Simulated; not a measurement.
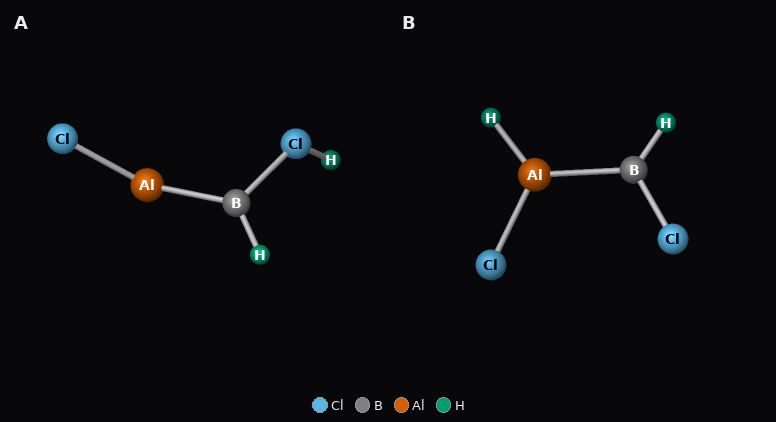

2 stationary structures of one formula. Geometries: PBE0-D4/def2-TZVP. Electronic energies: RHF-CCSD(T) (frozen core)/def2-TZVPP, without zero-point energy. No frequency run is at hand to confirm each as a minimum. Each is one conformer, not always the lowest.

Question: Which structure is the most stable?

Answer: B is lowest (Cs); A lies 349.1 kJ/mol above it (C1).

Give E(B) − E(A) in kJ/mol at these levels too: PBE0-D4/def2-TZVPP; PBE-D4/def2-TZVPP; PBE0-D4/def2-TZVP; r2SCAN-D4/def2-TZVPP; RHF-CCSD(T) (frozen core)/def2-TZVPP; ωB97M-V/def2-TZVPP; B3LYP-D4/def2-TZVPP.

```json
{"level": "PBE0-D4/def2-TZVPP", "E(B) − E(A) (kJ/mol)": "−334.5"}
{"level": "PBE-D4/def2-TZVPP", "E(B) − E(A) (kJ/mol)": "−301.0"}
{"level": "PBE0-D4/def2-TZVP", "E(B) − E(A) (kJ/mol)": "−336.5"}
{"level": "r2SCAN-D4/def2-TZVPP", "E(B) − E(A) (kJ/mol)": "−331.1"}
{"level": "RHF-CCSD(T) (frozen core)/def2-TZVPP", "E(B) − E(A) (kJ/mol)": "−349.1"}
{"level": "ωB97M-V/def2-TZVPP", "E(B) − E(A) (kJ/mol)": "−361.9"}
{"level": "B3LYP-D4/def2-TZVPP", "E(B) − E(A) (kJ/mol)": "−341.8"}
```

Timing: 14 timed runs behind this (inputs of 6 atoms) needed 2.7 to 58 s of wall time each (median 6.3 s), on 2 threads of Arm Neoverse V1. For example: PBE-D4/def2-TZVPP (2 runs), 2.7 to 3.2 s each; CCSD(T)/def2-TZVPP (2 runs), 49 to 58 s each. This isn't a like-for-like benchmark. The hosts were shared, and the program was a development build.
